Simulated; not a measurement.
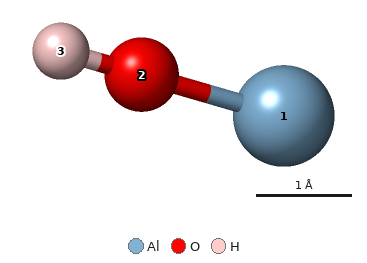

**Figure 1.** The structure as given in the input (ball-and-stick view, seen at a tilt; atoms are numbered from 1 in the order of the input). Sticks mark near contacts.

# Single-point calculation, with input and output: AlHO

- system: AlHO
- method: MP2/def2-TZVPP, RHF

The geometry was optimised with r2SCAN/def2-SVP.

Input file:
```yaml
crystal:
  periodic: [false, false, false]
  atoms:
    - {symbol: Al, position_ang: [0.440342, 0.549595, -0.006384]}
    - {symbol: O, position_ang: [1.403972, -0.303880, 1.079520]}
    - {symbol: H, position_ang: [1.950686, -0.788015, 1.695564]}
basis:
  gaussian:
    orbitals: def2-TZVPP
total_charge: 0
correlation:
  method: mp2
  frozen_orbitals: {Al: 5, H: 0, O: 1}
```

Hardware: 1 thread of Arm Neoverse V1, 24 GiB of memory available, shared host.

Launched with:
```bash
dft run job.yaml --threads 1 --pin off --max-ram 3480MiB --events-out events.jsonl --progress --plain --runs-dir runs
```

What the program printed:
```
Functional definition: HF
  name "HF"
  exchange = exact_x
  correlation = 0
538 factors; integrals over basis functions are off by at most 1.0e-3 eV
mean field evaluation 1: about -8634.9608 eV, gradient 4.2e1 eV
mean field evaluation 2: about -8634.9636 eV, gradient 4.2e1 eV
mean field evaluation 4: about -8638.1717 eV, gradient 2.1e0 eV
mean field evaluation 8: about -8638.1953 eV, gradient 1.2e-1 eV
mean field -8638.19542454 eV, -317.4478266728 hartree, gradient 4.1e-6 eV, S^2 0.000000; 0 other end points of the search recorded, 0 dependent functions left out
6 core orbitals not correlated: weight in the atoms' cores, before any rotation towards them, 1.000 or more for the frozen orbitals, at most 0.000 for the correlated occupied ones
reference -8638.19542454 eV, -317.4478266728 hartree; 5, 5 occupied and 76, 76 virtual orbitals, 538 factors
second order -8.20881274 eV of doubles, -0.00000000 eV of singles
Total energy: -8646.40423728 eV, -317.7494949768 hartree
```

Summary:

```json
{"quantity": "outcome", "value": "converged"}
{"quantity": "total energy", "value": "−317.749495 hartree"}
{"quantity": "SCF energy", "value": "−317.447827 hartree"}
{"quantity": "MP2 energy", "value": "−317.749495 hartree"}
{"quantity": "correlation energy", "value": "−0.301668 hartree"}
{"quantity": "basis functions", "value": "87"}
{"quantity": "SCF solution under orbital rotations", "value": "stable"}
{"quantity": "wall time", "value": "0.54 s"}
{"quantity": "peak memory", "value": "0.096 GiB"}
```
